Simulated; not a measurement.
| atom | x (Å) | y (Å) | z (Å) |
| --- | --- | --- | --- |
| C | -0.3665 | 1.3169 | -0.3157 |
| C | 0.4600 | 0.4806 | 0.3552 |
| Al | 0.2869 | -1.4523 | 0.2189 |
| Cl | -1.2770 | -2.1694 | -1.0310 |
| H | -1.1736 | 0.9358 | -0.9676 |
| H | -0.2820 | 2.4177 | -0.2512 |
| H | 1.2438 | 0.9443 | 0.9863 |
| H | 1.2004 | -2.5308 | 0.9493 |

Level of theory: RKS PBE-D4/def2-SVP.

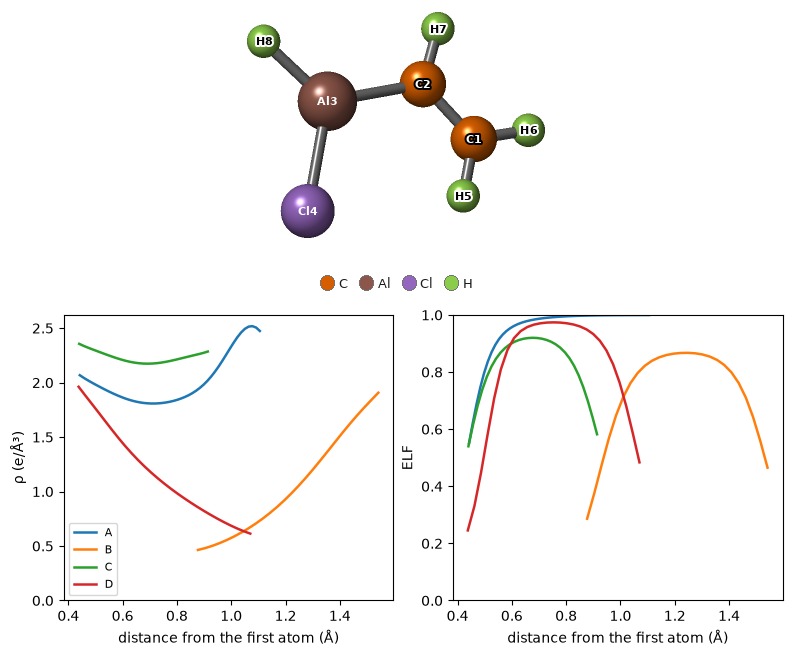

C$_{2}$H$_{4}$AlCl (SMILES C=[CH][AlH][Cl]). Total electron density and electron localisation function along straight lines between neighbouring atoms. The curves leave out the atomic cores. The structure is drawn too.

> Which curve belongs to which contact (Al–Cl, C–Al, C–C and C–H)? The first atom named is at distance zero.

Curve A: C–H (1.11 Å): ρ is about 1.9 e/Å³ halfway; the ELF climbs to about 1 towards the hydrogen, as it does in any bond to H (a covalent bond by its length). Curve B: Al–Cl (2.13 Å): the density is about 0.66 e/Å³ at the midpoint; the ELF peaks at about 0.85 in the valence shell of Cl, 0.9 Å from its nucleus, and is about 0.80 at the midpoint. Curve C: C–C (1.35 Å): ρ at the midpoint is about 2.2 e/Å³; the ELF peaks at about 0.90 between the atoms, as expected for localised, covalent bonding. Curve D: C–Al (1.95 Å): the density is about 0.72 e/Å³ at the midpoint; the ELF peaks at about 1 between the atoms: a shared but strongly polarised pair.

Cost: the PBE-D4/def2-SVP relaxation behind this (8 atoms in its input) needed 25 s on one thread of Arm Neoverse V2, with a peak memory of 0.12 GiB. The command was `dft run input.yaml --threads 1 --pin off --max-ram 2048MiB --backend cpu --events-out ev --progress --plain --runs-dir out`. The host was shared, and the program was a development build.
